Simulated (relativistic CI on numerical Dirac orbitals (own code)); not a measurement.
**Run report: Ce⁴⁺, relativistic CI calculation**

System: Ce⁴⁺.
Method: Dirac-Coulomb-Breit CI, KLI orbitals optimised for each configuration, model QED (radiative potential, 1s self-energy scaled to tabulated hydrogen-like ionisation energies), valence Slater integrals scaled by 0.7, multiplet model of core-to-valence dipole absorption in a parametric crystal field (relativistic CI on numerical Dirac orbitals, in-house).

**Input**
```
atom Ce  Z=58  charge=4  electrons=54
nucleus A=140  rms_radius_fm=4.8771
hamiltonian dirac-coulomb  breit=on  qed=on  c_scale=1
orbitals kli  potential=per-configuration
slater_scale 0.7
correlation none
mixing on
configurations
  [Kr] 4d10 5s2 5p6
  [Ar] 3d9 4s2 4p6 4d10 4f 5s2 5p6
end
absorption M4,5 T=80 lorentz=0.6 gauss=0.4
crystal_field C2v B20=-760 B22=520 B40=-630 B42=-50 B44=-80 B60=-940 B62=-320 B64=-180 B66=650
```

Hardware: 1 CPU thread, shared host.

The program writes its results to a structured record and prints no log; tables and figures of this report are taken from that record.

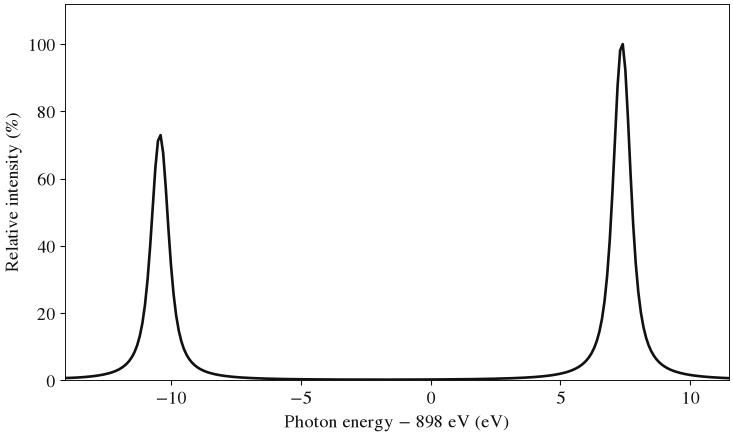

M₄,₅ X-ray absorption of Ce⁴⁺ (cerium, Z = 58), [Xe], in a field of C2v symmetry with B20 = −760, B22 = 520, B40 = −630, B42 = −50, B44 = −80, B60 = −940, B62 = −320, B64 = −180, B66 = 650 cm⁻¹ (Wybourne parameters). Multiplet model: relativistic Dirac–Coulomb–Breit theory, one configuration a step, Slater integrals scaled by 0.7, 80 K, Voigt broadening (Lorentzian 0.6 eV, Gaussian 0.4 eV full widths), computed with a radial Dirac CI code. The main maxima lie at 887.6 eV (73) and 905.4 eV (100), heights in % of the largest; the centroid is at 897.8 eV. The lower edge holds 0.42 of the intensity (branching ratio, edges parted at 896 eV), and the core spin-orbit splitting of the orbitals is 19.3 eV. The ground state has S = 0.00.

**Results in brief**

- outcome: converged

**Notes**

Limits: free-ion energies, so absolute edge positions are off by a few eV from solids.
